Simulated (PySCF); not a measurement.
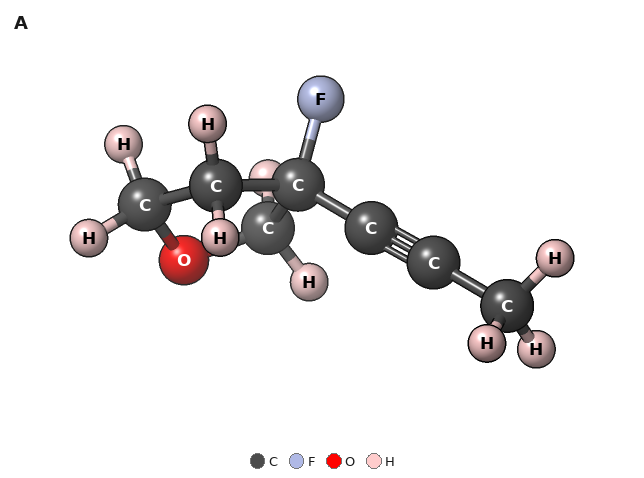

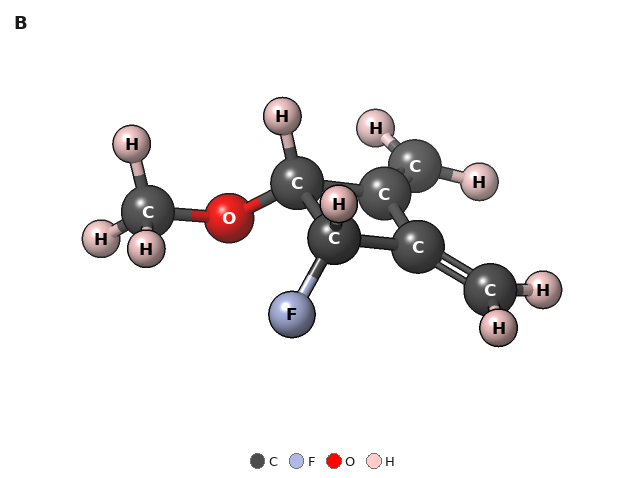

2 stationary structures of one formula. Geometries: GFN2-xTB. Electronic energies: PBE0/def2-SVPD (PySCF 2.14.0), without zero-point energy. No frequency run is at hand to confirm each as a minimum. Each is one conformer, not always the lowest.

Are they conformers, stereoisomers or constitutional isomers?

They are constitutional isomers of C7H9FO: A `CC#C[C@]1(F)CCOC1`, B `C=C1C(=C)[C@H](F)[C@@H]1OC`.

Which structure is the most stable?

A is lowest; B lies 13.2 kcal/mol above it.

Cost: of two timed runs behind this (TDDFT PBE0/def2-SVPD; inputs of 18 atoms), the shorter needed 49 s of wall time and the longer 58 s, on one thread of Arm Neoverse V1. The hosts were shared with other jobs.
